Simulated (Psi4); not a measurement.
**Run report: CH3AlCl, property calculation**

- system: CH3AlCl, multiplicity 2, SMILES [CH3][Al][Cl]
- method: PBE/6-31G*, UKS (Psi4 1.11)

The geometry comes from this level: PBE0-D4/def2-TZVP.

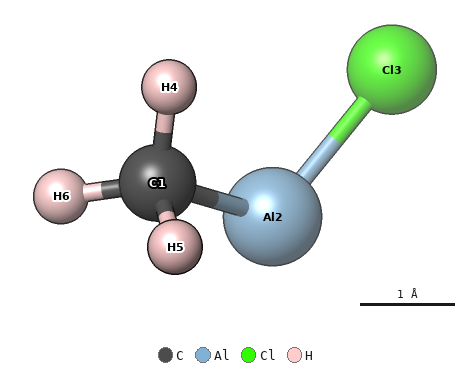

Figure 1. The structure (ball-and-stick view, seen at a tilt; atoms are numbered from 1 in the order of the input). Sticks mark near contacts.

Input file (input.inp)
```
memory 1600 mb

molecule mol {
  0 2
  C     -0.83412511     0.84848703    -0.54272934
  Al     0.23262529    -2.55661047     0.48093530
  Cl     3.83349842    -2.92208351     2.20871189
  H      0.63362517     2.22477457    -0.07823466
  H     -2.58552328     1.37534267     0.41970817
  H     -1.20035403     0.90895827    -2.57588568
  units au
  symmetry c1
}

set basis 6-31G*
set reference uks
set puream true
set scf_type pk
set dft_radial_points 75
set dft_spherical_points 302
set maxiter 150

energy_value, wavefunction = energy("pbe", return_wfn=True)
oeprop(wavefunction, "DIPOLE", "QUADRUPOLE", "MULLIKEN_CHARGES", "LOWDIN_CHARGES")
```

Hardware: 1 thread of AMD EPYC (Zen 3), 64 GiB of memory available, shared host.

Command:
```bash
psi4 input.inp input.out -n 1
```

Output
```
Psi4 1.11 release

   => Loading Basis Set <=

    Name: 6-31G*
    Role: ORBITAL
    Keyword: BASIS

         ---------------------------------------------------------
                                   SCF
                              UKS Reference
                        1 Threads,   1525 MiB Core
         ---------------------------------------------------------

  ==> Geometry <==

    Molecular point group: c1
    Full point group: C1

    Geometry (in Bohr), charge = 0, multiplicity = 2:

       Center              X                  Y                   Z               Mass
    ------------   -----------------  -----------------  -----------------  -----------------
         C           -2.485896235623     2.880825999822    -1.600852704908    12.000000000000
         AL          -1.419145835623    -0.524271500178    -0.577188064908    26.981538530000
         CL           2.181727294377    -0.889744540178     1.150588525092    34.968852682000
         H           -1.018145955623     4.257113539822    -1.136358024908     1.007825032230
         H           -4.237294405623     3.407681639822    -0.638415194908     1.007825032230
         H           -2.852125155623     2.941297239822    -3.634009044908     1.007825032230

  Running in c1 symmetry.

  Rotational constants: A =      0.78523  B =      0.11452  C =      0.10184 [cm^-1]
  Rotational constants: A =  23540.57717  B =   3433.35290  C =   3053.09711 [MHz]
  Nuclear repulsion =  116.150337148412603

  Charge       = 0
  Multiplicity = 2
  Electrons    = 39
  Nalpha       = 20
  Nbeta        = 19

  ==> Algorithm <==

  SCF Algorithm Type is PK.
  DIIS enabled.
  MOM disabled.
  Fractional occupation disabled.
  Guess Type is SAD.
  Energy threshold   = 1.00e-06
  Density threshold  = 1.00e-06
  Integral threshold = 1.00e-12

  ==> Primary Basis <==

  Basis Set: 6-31G*
    Blend: 6-31G*
    Number of shells: 28
    Number of basis functions: 56
    Number of Cartesian functions: 59
    Spherical Harmonics?: true
    Max angular momentum: 2

  ==> DFT Potential <==

   => LibXC <=

    Version 7.1.2

   => Composite Functional: PBE <=

    PBE GGA Exchange-Correlation Functional

    Deriv               =              1
    GGA                 =           TRUE
    Meta                =          FALSE

    Exchange Hybrid     =          FALSE
    MP2 Hybrid          =          FALSE

   => Exchange Functionals <=

    1.0000     XC_GGA_X_PBE

   => Correlation Functionals <=

    1.0000     XC_GGA_C_PBE

   => LibXC Density Thresholds  <==

    XC_GGA_C_PBE:  1.00E-12
    XC_GGA_X_PBE:  1.00E-15

   => Molecular Quadrature <=

    Radial Scheme          =       TREUTLER
    Pruning Scheme         =           NONE
    Nuclear Scheme         =       TREUTLER

    Blocking Scheme        =         OCTREE
    BS radius alpha        =              1
    Pruning alpha          =              1
    Radial Points          =             75
    Spherical Points       =            302
    Total Points           =         130115
    Total Blocks           =           1039
    Max Points             =            256
    Max Functions          =             55
    Weights Tolerance      =       1.00E-15

  ==> Integral Setup <==

  Using in-core PK algorithm.
   Calculation information:
      Number of atoms:                   6
      Number of AO shells:              28
      Number of primitives:             81
      Number of atomic orbitals:        59
      Number of basis functions:        56

      Integral cutoff                 1.00e-12
      Number of threads:                 1

  Performing in-core PK
  Using 2548812 doubles for integral storage.
  We computed 74971 shell quartets total.
  Whereas there are 82621 unique shell quartets.

  ==> DiskJK: Disk-Based J/K Matrices <==

    J tasked:                  Yes
    K tasked:                   No
    wK tasked:                  No
    Memory [MiB]:              969
    Schwarz Cutoff:          1E-12

  Cached 100.0% of DFT collocation blocks in 0.171 [GiB].

  Minimum eigenvalue in the overlap matrix is 1.8289085907E-02.
  Reciprocal condition number of the overlap matrix is 3.8524399777E-03.
    Using symmetric orthogonalization.

  ==> Pre-Iterations <==

  SCF Guess: Superposition of Atomic Densities via on-the-fly atomic UHF (no occupation information).

   -------------------------
    Irrep   Nso     Nmo
   -------------------------
     A         56      56
   -------------------------
    Total      56      56
   -------------------------

  ==> Iterations <==

                        Total Energy        Delta E     RMS |[F,P]|

   @UKS iter SAD:  -741.71664626234235   -7.41717e+02   0.00000e+00
   @UKS iter   1:  -741.79348464904820   -7.68384e-02   1.43314e-02 DIIS/ADIIS
   @UKS iter   2:  -740.81380547181379    9.79679e-01   2.09923e-02 DIIS/ADIIS
   @UKS iter   3:  -742.12357343462600   -1.30977e+00   2.97401e-03 DIIS/ADIIS
   @UKS iter   4:  -742.13824180343181   -1.46684e-02   2.19749e-03 DIIS/ADIIS
   @UKS iter   5:  -742.14793560891121   -9.69381e-03   5.61706e-04 DIIS/ADIIS
   @UKS iter   6:  -742.14868130524917   -7.45696e-04   1.50276e-04 DIIS/ADIIS
   @UKS iter   7:  -742.14873247592709   -5.11707e-05   2.60033e-05 DIIS
   @UKS iter   8:  -742.14873436644700   -1.89052e-06   8.18630e-06 DIIS
   @UKS iter   9:  -742.14873452286020   -1.56413e-07   2.22619e-06 DIIS
   @UKS iter  10:  -742.14873453640485   -1.35446e-08   5.01194e-07 DIIS
  Energy and wave function converged.

  ==> Post-Iterations <==

   Electrons on quadrature grid:
      Nalpha   =   20.0000051135 ; deviation = 5.113e-06
      Nbeta    =   19.0000050873 ; deviation = 5.087e-06
      Ntotal   =   39.0000102008 ; deviation = 1.020e-05

   @Spin Contamination Metric:   1.704200847E-03
   @S^2 Expected:                7.500000000E-01
   @S^2 Observed:                7.517042008E-01
   @S   Expected:                5.000000000E-01
   @S   Observed:                5.000000000E-01

    Orbital Energies [Eh]
    ---------------------

    Alpha Occupied:

       1A   -100.636840     2A    -55.410622     3A     -9.881048
       4A     -9.153173     5A     -6.973781     6A     -6.969847
       7A     -6.968889     8A     -3.956865     9A     -2.563454
      10A     -2.559743    11A     -2.556173    12A     -0.727249
      13A     -0.627354    14A     -0.371716    15A     -0.364136
      16A     -0.364084    17A     -0.293011    18A     -0.284968
      19A     -0.277091    20A     -0.171177

    Alpha Virtual:

      21A     -0.082055    22A      0.001265    23A      0.017570
      24A      0.093726    25A      0.105329    26A      0.112437
      27A      0.158515    28A      0.175958    29A      0.197242
      30A      0.251469    31A      0.343975    32A      0.370343
      33A      0.373188    34A      0.389064    35A      0.460821
      36A      0.474057    37A      0.489909    38A      0.528522
      39A      0.568893    40A      0.638297    41A      0.653620
      42A      0.707939    43A      0.817855    44A      0.821714
      45A      0.834129    46A      0.837121    47A      0.893909
      48A      0.910166    49A      0.948810    50A      1.148164
      51A      1.187973    52A      1.648196    53A      1.654369
      54A      2.057316    55A      2.167314    56A      2.172809

    Beta Occupied:

       1A   -100.636348     2A    -55.408782     3A     -9.878264
       4A     -9.152690     5A     -6.972702     6A     -6.969614
       7A     -6.968270     8A     -3.953976     9A     -2.560963
      10A     -2.556220    11A     -2.552534    12A     -0.724543
      13A     -0.622299    14A     -0.366937    15A     -0.362229
      16A     -0.357189    17A     -0.285414    18A     -0.283594
      19A     -0.269654

    Beta Virtual:

      20A     -0.116696    21A     -0.057318    22A      0.016093
      23A      0.031978    24A      0.110049    25A      0.112208
      26A      0.119710    27A      0.174965    28A      0.191600
      29A      0.212215    30A      0.263304    31A      0.350560
      32A      0.380886    33A      0.406443    34A      0.422152
      35A      0.472139    36A      0.478638    37A      0.500089
      38A      0.532403    39A      0.580713    40A      0.648416
      41A      0.661963    42A      0.725277    43A      0.820118
      44A      0.823912    45A      0.836296    46A      0.841576
      47A      0.898732    48A      0.918201    49A      0.954153
      50A      1.152352    51A      1.193664    52A      1.658170
      53A      1.663423    54A      2.070440    55A      2.172618
      56A      2.179771

    Final Occupation by Irrep:
              A
    DOCC [    19 ]
    SOCC [     1 ]
    NA   [    20 ]
    NB   [    19 ]

  @UKS Final Energy:  -742.14873453640485

   => Energetics <=

    Nuclear Repulsion Energy =            116.1503371484126035
    One-Electron Energy =               -1256.9765380983706109
    Two-Electron Energy =                 451.7602574582417674
    DFT Exchange-Correlation Energy =     -53.0827910446884701
    Empirical Dispersion Energy =           0.0000000000000000
    VV10 Nonlocal Energy =                  0.0000000000000000
    Total Energy =                       -742.1487345364048451

  UHF NO Occupations:
  HONO-2 :   18  A 1.9997779
  HONO-1 :   19  A 1.9994853
  HONO-0 :   20  A 1.0000000
  LUNO+0 :   21  A 0.0005147
  LUNO+1 :   22  A 0.0002221
  LUNO+2 :   23  A 0.0000740
  LUNO+3 :   24  A 0.0000131

Computation Completed

Properties will be evaluated at   0.000000,   0.000000,   0.000000 [a0]

Properties computed using the SCF density matrix

 Multipole Moments:

 ------------------------------------------------------------------------------------
     Multipole            Electronic (a.u.)      Nuclear  (a.u.)        Total (a.u.)
 ------------------------------------------------------------------------------------

 L = 1.  Multiply by 2.5417464519 to convert [e a0] to [Debye]
 Dipole X            :          3.6738786           -4.3824748           -0.7085962
 Dipole Y            :         -5.5839632            5.9498617            0.3658985
 Dipole Z            :          2.5717186           -2.9573384           -0.3856198
 Magnitude           :                                                    0.8858289

 ------------------------------------------------------------------------------------

	total time  =          8 seconds =       0.13 minutes

Properties will be evaluated at   0.000000,   0.000000,   0.000000 [a0]
OEProp: No title given, name of density matrix used for the following properties is 'SCF alpha density'

 Multipole Moments:

 ------------------------------------------------------------------------------------
     Multipole            Electronic (a.u.)      Nuclear  (a.u.)        Total (a.u.)
 ------------------------------------------------------------------------------------

 L = 1.  Multiply by 2.5417464519 to convert [e a0] to [Debye]
 Dipole X            :          3.6738786           -4.3824748           -0.7085962
 Dipole Y            :         -5.5839632            5.9498617            0.3658985
 Dipole Z            :          2.5717186           -2.9573384           -0.3856198
 Magnitude           :                                                    0.8858289

 L = 2.  Multiply by 1.3450342976 to convert [e a0^2] to [Debye ang]
 Quadrupole XX       :       -195.8415167          171.3045351          -24.5369816
 Quadrupole XY       :         93.3049488          -93.4590970           -0.1541482
 Quadrupole XZ       :        -92.3585246           91.4271815           -0.9313431
 Quadrupole YY       :       -129.7011529          105.2126487          -24.4885042
 Quadrupole YZ       :         59.0827277          -58.8420555            0.2406722
 Quadrupole ZZ       :        -80.0660576           57.1176976          -22.9483600
 Traceless XX        :        -60.6386076           60.0929079           -0.5456997
 Traceless YY        :          5.5017561           -5.9989784           -0.4972223
 Traceless ZZ        :         55.1368515          -54.0939295            1.0429220

 ------------------------------------------------------------------------------------
  Mulliken Charges: (a.u.)
   Center  Symbol    Alpha    Beta     Spin     Total
       1     C     3.43986  3.29128  0.14857 -0.73114
       2    AL     6.71180  5.90208  0.80972  0.38611
       3    CL     8.64621  8.60427  0.04194 -0.25048
       4     H     0.40342  0.39376  0.00966  0.20282
       5     H     0.39936  0.40430 -0.00494  0.19634
       6     H     0.39936  0.40431 -0.00495  0.19634

   Total alpha = 20.00000, Total beta = 19.00000, Total charge = -0.00000

  Lowdin Charges: (a.u.)
   Center  Symbol    Alpha    Beta     Spin     Total
       1     C     3.37189  3.23779  0.13410 -0.60968
       2    AL     6.77290  5.97335  0.79956  0.25375
       3    CL     8.60341  8.54207  0.06134 -0.14547
       4     H     0.42160  0.41098  0.01062  0.16742
       5     H     0.41510  0.41790 -0.00280  0.16700
       6     H     0.41510  0.41791 -0.00281  0.16699

  Total alpha = 20.00000, Total beta = 19.00000, Total charge = -0.00000

    Psi4 run time: 0:00:09.65
```

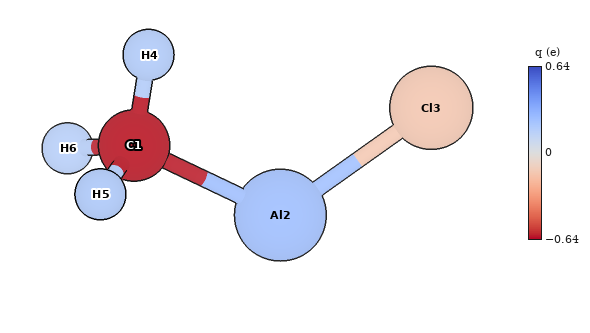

Figure 2. Löwdin charges, as the colour of each atom (ball-and-stick view, seen at a tilt; atoms are numbered from 1 in the order of the input). By element: C −0.61, Al +0.25, Cl −0.15 and H +0.17 e.

Summary

```tsv
quantity	value
outcome	converged
total energy	−742.148735 hartree
basis functions	56
⟨S²⟩	0.752
dipole moment	2.25 D
wall time	11 s
peak memory	0.38 GiB
```
